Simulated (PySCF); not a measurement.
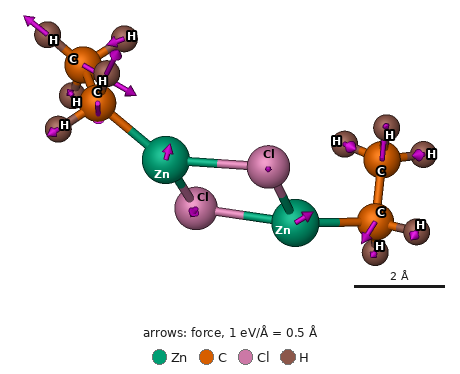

Starting geometry of C₄H₁₀Cl₂Zn₂ with the computed forces as purple arrows. A ball-and-stick model, seen from a free direction.

The start comes from GFN2-xTB. Its atoms were then displaced at random by about 0.03 Å.

Computed with PBE0-D3(BJ)/def2-SVP geometry optimisation, gas phase in PySCF 2.14.0, density-fitted response routines. 

Question: Is this structure relaxed? If not, where do the atoms go?

Answer: It isn't relaxed: the largest force vector, on a C atom, is 2.83 eV/Å. The final displacements have little in common with the starting forces (cosine between the two patterns 0.12). An H atom moves most after the best rigid fit: 0.68 Å. Largest moves by element: H 0.68 Å, Zn 0.52 Å, C 0.43 Å, Cl 0.21 Å. Among the contacts that change: C–Zn 2.056 → 1.962 Å, Cl–Zn 2.385 → 2.321 Å, Cl–Zn 2.421 → 2.362 Å, C–H 1.049 → 1.103 Å. Among the angles between lasting bonds that change: Zn–C–H 118.1° → 107.3°, Zn–Cl–Zn 96.7° → 87.7°, Zn–C–C 105.5° → 114.3°. After 12 geometry steps the energy has fallen by 58.4 kJ/mol.

The PBE0-D3(BJ)/def2-SVP geometry optimisation behind this (18 atoms in its input) took 4.4 min (wall time) on 2 threads of Intel Xeon Platinum 8259CL, with a peak memory of 1.3 GiB. The host was shared with other jobs.
